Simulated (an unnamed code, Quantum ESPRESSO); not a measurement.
# Conductance against width: vacuum gaps between two Al(100) faces, part 2 of 6

How fast does transmission decay with width? The series: vacuum gaps between two Al(100) faces.

Quantum ESPRESSO 7.5; plane-wave DFT, PBE, GBRV ultrasoft pseudopotentials; cross-check by the unnamed code with PAW datasets.

So far. Step 2 (Self-consistent run, 3 Å): The run needed 26 iterations to bring the estimated error under 1e-07 Ry; the largest force on any atom, held or free, is 0.60 eV/Å.

**3. The open system, 3 Å**

Level of this step: transmission by pwcond, lead and junction from one cell; plane-wave DFT, PBE, GBRV ultrasoft pseudopotentials (Quantum ESPRESSO).

prefixt takes both regions from one run: the lead from 0 to bdl, the scattering region from bdl to bds (units of alat). ikind = 1 puts the same lead on both sides. The program's T_tot counts both spins in a run without spin; the tables below give T per spin.

j0.cond.in

```
&inputcond
  outdir = './out'
  prefixt = 'j0.scf'
  tran_file = 'j0.cond.dat'
  bdl = 2.8284271247
  bds = 8.8283331790
  ikind = 1
  ewind = 4.0
  epsproj = 1e-05
  nz1 = 7
  energy0 = 0.4
  denergy = -0.4
/
45
  0.00000000 0.00000000 0.00390625
  0.00000000 0.06250000 0.01562500
  0.00000000 0.12500000 0.01562500
  0.00000000 0.18750000 0.01562500
  0.00000000 0.25000000 0.01562500
  0.00000000 0.31250000 0.01562500
  0.00000000 0.37500000 0.01562500
  0.00000000 0.43750000 0.01562500
  0.00000000 0.50000000 0.00781250
  0.06250000 0.06250000 0.01562500
  0.06250000 0.12500000 0.03125000
  0.06250000 0.18750000 0.03125000
  0.06250000 0.25000000 0.03125000
  0.06250000 0.31250000 0.03125000
  0.06250000 0.37500000 0.03125000
  0.06250000 0.43750000 0.03125000
  0.06250000 0.50000000 0.01562500
  0.12500000 0.12500000 0.01562500
  0.12500000 0.18750000 0.03125000
  0.12500000 0.25000000 0.03125000
  0.12500000 0.31250000 0.03125000
  0.12500000 0.37500000 0.03125000
  0.12500000 0.43750000 0.03125000
  0.12500000 0.50000000 0.01562500
  0.18750000 0.18750000 0.01562500
  0.18750000 0.25000000 0.03125000
  0.18750000 0.31250000 0.03125000
  0.18750000 0.37500000 0.03125000
  0.18750000 0.43750000 0.03125000
  0.18750000 0.50000000 0.01562500
  0.25000000 0.25000000 0.01562500
  0.25000000 0.31250000 0.03125000
  0.25000000 0.37500000 0.03125000
  0.25000000 0.43750000 0.03125000
  0.25000000 0.50000000 0.01562500
  0.31250000 0.31250000 0.01562500
  0.31250000 0.37500000 0.03125000
  0.31250000 0.43750000 0.03125000
  0.31250000 0.50000000 0.01562500
  0.37500000 0.37500000 0.01562500
  0.37500000 0.43750000 0.03125000
  0.37500000 0.50000000 0.01562500
  0.43750000 0.43750000 0.01562500
  0.43750000 0.50000000 0.01562500
  0.50000000 0.50000000 0.00390625
3
```

The run is started by

```sh
$ OMP_NUM_THREADS=1 mpirun -n 4 pwcond.x -in j0.cond.in > j0.cond.out
```

Log:

```text
[banner, memory and clock lines left out]
Program PWCOND v.7.5 starts

          URL

     ./out/j0.scf.save/

     IMPORTANT: XC functional enforced from input :
     Exchange-correlation= PBE
                           (   1   4   3   4   0   0   0)
     Any further DFT definition will be discarded
     Please, verify this is what you really want

     Reading collected, re-writing distributed wavefunctions

===== INPUT FILE containing all the regions =====

     GEOMETRY:

     lattice parameter (alat)  =       5.3984  a.u.
     the volume                =    1388.9110 (a.u.)^3
     the cross section         =      29.1427 (a.u.)^2
     l of the unit cell        =       8.8283 (alat)
     number of atoms/cell      =           12
     number of atomic types    =            1

     crystal axes: (cart. coord. in units of alat)
               a(1) = (  1.0000  0.0000  0.0000 )
               a(2) = (  0.0000  1.0000  0.0000 )
               a(3) = (  0.0000  0.0000  8.8283 )

   Cartesian axes

     site n.     atom                  positions (alat units)
          1        Al     tau(  1)=(  0.0000  0.0000  8.8283  )
          2        Al     tau(  2)=(  0.5000  0.5000  0.7071  )
          3        Al     tau(  3)=(  0.0000  0.0000  1.4142  )
          4        Al     tau(  4)=(  0.5000  0.5000  2.1213  )
          5        Al     tau(  5)=(  0.0000  0.0000  2.8284  )
          6        Al     tau(  6)=(  0.5000  0.5000  3.5355  )
          7        Al     tau(  7)=(  0.0000  0.0000  4.5857  )
          8        Al     tau(  8)=(  0.5000  0.5000  5.2928  )
          9        Al     tau(  9)=(  0.0000  0.0000  5.9999  )
         10        Al     tau( 10)=(  0.5000  0.5000  6.7070  )
         11        Al     tau( 11)=(  0.0000  0.0000  7.4141  )
         12        Al     tau( 12)=(  0.5000  0.5000  8.1212  )

     nr1s                      =           24
     nr2s                      =           24
     nr3s                      =          192
     nr1sx                     =           24
     nr2sx                     =           24
     nr3sx                     =          192
     nr1                       =           25
     nr2                       =           25
     nr3                       =          216
     nr1x                      =           25
     nr2x                      =           25
     nr3x                      =          216

 _______________________________
  Radii of nonlocal spheres:

     type       ibeta     ang. mom.          radius (alat units)
       Al         1         0                    0.3554
       Al         2         1                    0.3554
       Al         3         2                    0.3554
----- General information -----

--- T calc. with identical leads (ikind=1) ---

     nrx                       =           24
     nry                       =           24
     nz1                       =            7

     energy0               =         4.0E-01
     denergy               =        -4.0E-01
     nenergy               =          3
     ecut2d                =         4.0E+01
     ewind                 =         4.0E+00
     epsproj               =         1.0E-05

     number of k_|| points=   45
                       cryst. coord.
        k(    1) = (   0.0000000   0.0000000), wk =   0.0039062
        k(    2) = (   0.0000000   0.0625000), wk =   0.0156250
        k(    3) = (   0.0000000   0.1250000), wk =   0.0156250
        k(    4) = (   0.0000000   0.1875000), wk =   0.0156250
        k(    5) = (   0.0000000   0.2500000), wk =   0.0156250
        k(    6) = (   0.0000000   0.3125000), wk =   0.0156250
        k(    7) = (   0.0000000   0.3750000), wk =   0.0156250
        k(    8) = (   0.0000000   0.4375000), wk =   0.0156250
        k(    9) = (   0.0000000   0.5000000), wk =   0.0078125
        k(   10) = (   0.0625000   0.0625000), wk =   0.0156250
        k(   11) = (   0.0625000   0.1250000), wk =   0.0312500
        k(   12) = (   0.0625000   0.1875000), wk =   0.0312500
        k(   13) = (   0.0625000   0.2500000), wk =   0.0312500
        k(   14) = (   0.0625000   0.3125000), wk =   0.0312500
        k(   15) = (   0.0625000   0.3750000), wk =   0.0312500
        k(   16) = (   0.0625000   0.4375000), wk =   0.0312500
        k(   17) = (   0.0625000   0.5000000), wk =   0.0156250
        k(   18) = (   0.1250000   0.1250000), wk =   0.0156250
        k(   19) = (   0.1250000   0.1875000), wk =   0.0312500
        k(   20) = (   0.1250000   0.2500000), wk =   0.0312500
        k(   21) = (   0.1250000   0.3125000), wk =   0.0312500
        k(   22) = (   0.1250000   0.3750000), wk =   0.0312500
        k(   23) = (   0.1250000   0.4375000), wk =   0.0312500
        k(   24) = (   0.1250000   0.5000000), wk =   0.0156250
        k(   25) = (   0.1875000   0.1875000), wk =   0.0156250
        k(   26) = (   0.1875000   0.2500000), wk =   0.0312500
        k(   27) = (   0.1875000   0.3125000), wk =   0.0312500
        k(   28) = (   0.1875000   0.3750000), wk =   0.0312500
        k(   29) = (   0.1875000   0.4375000), wk =   0.0312500
        k(   30) = (   0.1875000   0.5000000), wk =   0.0156250
        k(   31) = (   0.2500000   0.2500000), wk =   0.0156250
        k(   32) = (   0.2500000   0.3125000), wk =   0.0312500
        k(   33) = (   0.2500000   0.3750000), wk =   0.0312500
        k(   34) = (   0.2500000   0.4375000), wk =   0.0312500
        k(   35) = (   0.2500000   0.5000000), wk =   0.0156250
        k(   36) = (   0.3125000   0.3125000), wk =   0.0156250
        k(   37) = (   0.3125000   0.3750000), wk =   0.0312500
        k(   38) = (   0.3125000   0.4375000), wk =   0.0312500
        k(   39) = (   0.3125000   0.5000000), wk =   0.0156250
        k(   40) = (   0.3750000   0.3750000), wk =   0.0156250
        k(   41) = (   0.3750000   0.4375000), wk =   0.0312500
        k(   42) = (   0.3750000   0.5000000), wk =   0.0156250
        k(   43) = (   0.4375000   0.4375000), wk =   0.0156250
        k(   44) = (   0.4375000   0.5000000), wk =   0.0156250
        k(   45) = (   0.5000000   0.5000000), wk =   0.0039062
----- Information about left/right lead -----

     nocros                   =            9
     noins                    =           27
     norb                     =           45
     norbf                    =           81
     nrz                      =           62

      iorb      type   ibeta   ang. mom.   m       position (alat)
        1        1       1        0        1   taunew(   1)=(  0.0000  0.0000  0.0000)
        2        1       2        1        1   taunew(   2)=(  0.0000  0.0000  0.0000)
        3        1       2        1        2   taunew(   3)=(  0.0000  0.0000  0.0000)
[...]
58        1       2        1        3   taunew(  58)=(  0.0000  0.0000  4.5857)
       59        1       3        2        1   taunew(  59)=(  0.0000  0.0000  4.5857)
       60        1       3        2        2   taunew(  60)=(  0.0000  0.0000  4.5857)
       61        1       3        2        3   taunew(  61)=(  0.0000  0.0000  4.5857)
       62        1       3        2        4   taunew(  62)=(  0.0000  0.0000  4.5857)
       63        1       3        2        5   taunew(  63)=(  0.0000  0.0000  4.5857)
       64        1       1        0        1   taunew(  64)=(  0.5000  0.5000  5.2928)
       65        1       2        1        1   taunew(  65)=(  0.5000  0.5000  5.2928)
       66        1       2        1        2   taunew(  66)=(  0.5000  0.5000  5.2928)
       67        1       2        1        3   taunew(  67)=(  0.5000  0.5000  5.2928)
       68        1       3        2        1   taunew(  68)=(  0.5000  0.5000  5.2928)
       69        1       3        2        2   taunew(  69)=(  0.5000  0.5000  5.2928)
       70        1       3        2        3   taunew(  70)=(  0.5000  0.5000  5.2928)
       71        1       3        2        4   taunew(  71)=(  0.5000  0.5000  5.2928)
       72        1       3        2        5   taunew(  72)=(  0.5000  0.5000  5.2928)
       73        1       1        0        1   taunew(  73)=(  0.0000  0.0000  5.9999)
       74        1       2        1        1   taunew(  74)=(  0.0000  0.0000  5.9999)
       75        1       2        1        2   taunew(  75)=(  0.0000  0.0000  5.9999)
       76        1       2        1        3   taunew(  76)=(  0.0000  0.0000  5.9999)
       77        1       3        2        1   taunew(  77)=(  0.0000  0.0000  5.9999)
       78        1       3        2        2   taunew(  78)=(  0.0000  0.0000  5.9999)
       79        1       3        2        3   taunew(  79)=(  0.0000  0.0000  5.9999)
       80        1       3        2        4   taunew(  80)=(  0.0000  0.0000  5.9999)
       81        1       3        2        5   taunew(  81)=(  0.0000  0.0000  5.9999)
 ngper, shell number =           97          16
 ngper, n2d =           97          54
---  E-Ef =    0.4000000  k =    0.0000000   0.0000000
---  ie =          1  ik =          1
 Nchannels of the left tip =            1
 Right moving states:
   k1(2pi/a)   k2(2pi/a)   E-Ef (eV)
   0.2756426  -0.0000016   0.4000000
 Left moving states:
   k1(2pi/a)   k2(2pi/a)   E-Ef (eV)
  -0.2756426  -0.0000016   0.4000000

 to transmit
 Band j to band i transmissions and reflections:
    j         i     |T_ij|^2    |R_ij|^2

    1 -->     1     0.80921     0.19079
   Total T_j, R_j =    0.80921  0.19079

E-Ef(ev), T(x2 spins) =    0.4000000   1.6184117
---  E-Ef =    0.0000000  k =    0.0000000   0.0000000
---  ie =          2  ik =          1
 Nchannels of the left tip =            1
 Right moving states:
   k1(2pi/a)   k2(2pi/a)   E-Ef (eV)
   0.2323767  -0.0000016   0.0000000
 Left moving states:
   k1(2pi/a)   k2(2pi/a)   E-Ef (eV)
  -0.2323767  -0.0000016   0.0000000

 to transmit
 Band j to band i transmissions and reflections:
    j         i     |T_ij|^2    |R_ij|^2

    1 -->     1     0.77168     0.22832
   Total T_j, R_j =    0.77168  0.22832

E-Ef(ev), T(x2 spins) =    0.0000000   1.5433633
---  E-Ef =   -0.4000000  k =    0.0000000   0.0000000
---  ie =          3  ik =          1
 Nchannels of the left tip =            1
 Right moving states:
   k1(2pi/a)   k2(2pi/a)   E-Ef (eV)
   0.1875124  -0.0000016  -0.4000000
 Left moving states:
   k1(2pi/a)   k2(2pi/a)   E-Ef (eV)
  -0.1875124  -0.0000016  -0.4000000

 to transmit
 Band j to band i transmissions and reflections:
    j         i     |T_ij|^2    |R_ij|^2

    1 -->     1     0.71879     0.28121
   Total T_j, R_j =    0.71879  0.28121

E-Ef(ev), T(x2 spins) =   -0.4000000   1.4375878
 ngper, shell number =           95          51
 ngper, n2d =           95          54
[... further energies and points left out ...]
---  E-Ef =    0.4000000  k =    0.5000000   0.5000000
---  ie =          1  ik =         45
 Nchannels of the left tip =            2
 Right moving states:
   k1(2pi/a)   k2(2pi/a)   E-Ef (eV)
   0.2554604  -0.0000019   0.4000000
   0.2554604  -0.0000019   0.4000000
 Left moving states:
   k1(2pi/a)   k2(2pi/a)   E-Ef (eV)
  -0.2554604  -0.0000019   0.4000000
  -0.2554604  -0.0000019   0.4000000

 to transmit
 Band j to band i transmissions and reflections:
    j         i     |T_ij|^2    |R_ij|^2

    1 -->     1     0.28238     0.38074
    1 -->     2     0.00000     0.33688
   Total T_j, R_j =    0.28238  0.71762

    2 -->     1     0.00000     0.33688
    2 -->     2     0.28238     0.38074
   Total T_j, R_j =    0.28238  0.71762

E-Ef(ev), T(x2 spins) =    0.4000000   1.1295071
---  E-Ef =    0.0000000  k =    0.5000000   0.5000000
---  ie =          2  ik =         45
 Nchannels of the left tip =            4
 Right moving states:
   k1(2pi/a)   k2(2pi/a)   E-Ef (eV)
  -0.1242409   0.0000009   0.0000000
  -0.1292860  -0.0000063   0.0000000
   0.1770583  -0.0000019   0.0000000
   0.1770583  -0.0000019   0.0000000
 Left moving states:
   k1(2pi/a)   k2(2pi/a)   E-Ef (eV)
   0.1242409   0.0000009   0.0000000
   0.1292860  -0.0000063   0.0000000
  -0.1770583  -0.0000019   0.0000000
  -0.1770583  -0.0000019   0.0000000

 to transmit
 Band j to band i transmissions and reflections:
    j         i     |T_ij|^2    |R_ij|^2

    1 -->     1     0.06731     0.93269
    1 -->     2     0.00000     0.00000
    1 -->     3     0.00000     0.00000
    1 -->     4     0.00000     0.00000
   Total T_j, R_j =    0.06731  0.93269

    2 -->     1     0.00000     0.00000
    2 -->     2     0.06549     0.93451
    2 -->     3     0.00000     0.00000
    2 -->     4     0.00000     0.00000
   Total T_j, R_j =    0.06549  0.93451

    3 -->     1     0.00000     0.00000
    3 -->     2     0.00000     0.00000
    3 -->     3     0.23824     0.66204
    3 -->     4     0.00000     0.09972
   Total T_j, R_j =    0.23824  0.76176

    4 -->     1     0.00000     0.00000
    4 -->     2     0.00000     0.00000
    4 -->     3     0.00000     0.09972
    4 -->     4     0.23824     0.66204
   Total T_j, R_j =    0.23824  0.76176

E-Ef(ev), T(x2 spins) =    0.0000000   1.2185540
---  E-Ef =   -0.4000000  k =    0.5000000   0.5000000
---  ie =          3  ik =         45
 Nchannels of the left tip =            4
 Right moving states:
   k1(2pi/a)   k2(2pi/a)   E-Ef (eV)
   0.0930540  -0.0000020  -0.4000000
   0.0930540  -0.0000020  -0.4000000
  -0.2604583   0.0000009  -0.4000000
  -0.2638485  -0.0000063  -0.4000000
 Left moving states:
   k1(2pi/a)   k2(2pi/a)   E-Ef (eV)
  -0.0930540  -0.0000020  -0.4000000
  -0.0930540  -0.0000020  -0.4000000
   0.2604583   0.0000009  -0.4000000
   0.2638484  -0.0000063  -0.4000000

 to transmit
 Band j to band i transmissions and reflections:
    j         i     |T_ij|^2    |R_ij|^2

    1 -->     1     0.20405     0.61019
    1 -->     2     0.00000     0.18576
    1 -->     3     0.00000     0.00000
    1 -->     4     0.00000     0.00000
   Total T_j, R_j =    0.20405  0.79595

    2 -->     1     0.00000     0.18576
    2 -->     2     0.20405     0.61019
    2 -->     3     0.00000     0.00000
    2 -->     4     0.00000     0.00000
   Total T_j, R_j =    0.20405  0.79595

    3 -->     1     0.00000     0.00000
    3 -->     2     0.00000     0.00000
    3 -->     3     0.09294     0.90706
    3 -->     4     0.00000     0.00000
   Total T_j, R_j =    0.09294  0.90706

    4 -->     1     0.00000     0.00000
    4 -->     2     0.00000     0.00000
    4 -->     3     0.00000     0.00000
    4 -->     4     0.08900     0.91100
   Total T_j, R_j =    0.08900  0.91100

E-Ef(ev), T(x2 spins) =   -0.4000000   1.1801004
   T_tot     0.40000      0.16649E+01
   T_tot     0.00000      0.15002E+01
   T_tot    -0.40000      0.14846E+01

Note: The following floating-point exceptions are signalling: IEEE_UNDERFLOW_FLAG
Note: The following floating-point exceptions are signalling: IEEE_UNDERFLOW_FLAG
Note: The following floating-point exceptions are signalling: IEEE_UNDERFLOW_FLAG
Note: The following floating-point exceptions are signalling: IEEE_UNDERFLOW_FLAG
```

This step gave:

```
lead channels at the Fermi level, one spin : 1.504
transmission at the Fermi level, one spin  : 0.7501
conductance                                : 0.7501 G₀
```

Per spin; mean over the k mesh across the current. Table of open channels, zone mean by energy, zero at the Fermi level:

```
energy (eV)  open channels, zone mean
     -0.400                      1.58
      0.000                      1.50
      0.400                      1.71
```

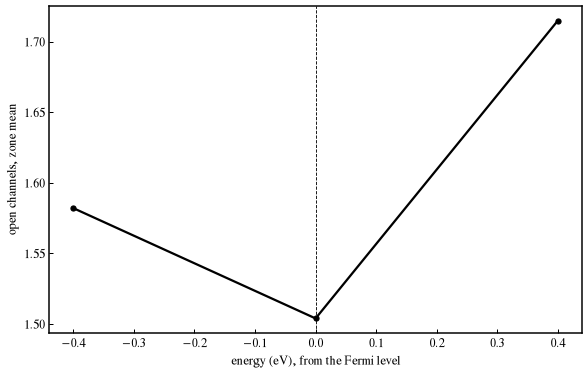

Open channels, zone mean, plotted against energy.

Per spin; mean over the k mesh across the current. The transmission, zone mean by energy, zero at the Fermi level:

```
energy (eV)  transmission, zone mean
     -0.400                    0.742
      0.000                    0.750
      0.400                    0.832
```

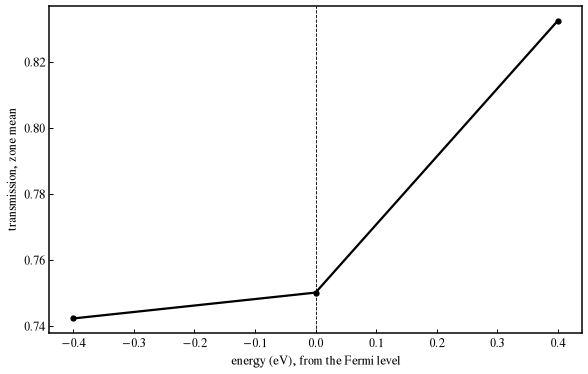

Transmission, zone mean, plotted against energy.

At 0.000 eV; k in fractions of b1, b2. Transmission by k point, the first 40 of 45 rows:

```csv
k1,k2,weight,t,channels
0,0,0.003906,0.7717,1
0,0.0625,0.01562,0.764,1
0,0.125,0.01562,0.7396,1
0,0.1875,0.01562,0.7269,1
0,0.25,0.01562,0.5403,2
0,0.3125,0.01562,0.2209,1
0,0.375,0.01562,0.5161,1
0,0.4375,0.01562,1.561,2
0,0.5,0.007812,1.551,2
0.0625,0.0625,0.01562,0.7557,1
0.0625,0.125,0.03125,0.7294,1
0.0625,0.1875,0.03125,0.7082,1
0.0625,0.25,0.03125,0.4957,2
0.0625,0.3125,0.03125,0.1972,1
0.0625,0.375,0.03125,0.5032,1
0.0625,0.4375,0.03125,1.54,2
0.0625,0.5,0.01562,1.533,2
0.125,0.125,0.01562,0.6952,1
0.125,0.1875,0.03125,0.6429,1
0.125,0.25,0.03125,0.2961,2
0.125,0.3125,0.03125,0.4377,1
0.125,0.375,0.03125,0.4665,1
0.125,0.4375,0.03125,1.473,2
0.125,0.5,0.01562,1.48,2
0.1875,0.1875,0.01562,0.4865,1
0.1875,0.25,0.03125,0.05389,1
0.1875,0.3125,0.03125,0.1799,1
0.1875,0.375,0.03125,1.232,2
0.1875,0.4375,0.03125,1.373,2
0.1875,0.5,0.01562,1.389,2
0.25,0.25,0.01562,0.05755,1
0.25,0.3125,0.03125,0.1452,1
0.25,0.375,0.03125,1.232,2
0.25,0.4375,0.03125,1.252,2
0.25,0.5,0.01562,1.251,2
0.3125,0.3125,0.01562,1.131,3
0.3125,0.375,0.03125,0.2308,1
0.3125,0.4375,0.03125,1.106,2
0.3125,0.5,0.01562,1.083,2
0.375,0.375,0.01562,1.036,3
```

(Part 2 of 6 ends here.)

[Logs are printed without paths, hosts, clocks, repeated set-up lines and the standing remarks that a program may print on its own settings, such as how far it seeks lower states.]

[Hosts, paths, dates, database ids (printed as entryN), source tags and the programs' standing remarks are cut or masked in the printed files.]

[Maps of the electrostatic potential energy from the unnamed code leave out the sawtooth potential of an applied field or a dipole correction, so their vacuum need not be flat; planar profiles and work functions include it.]
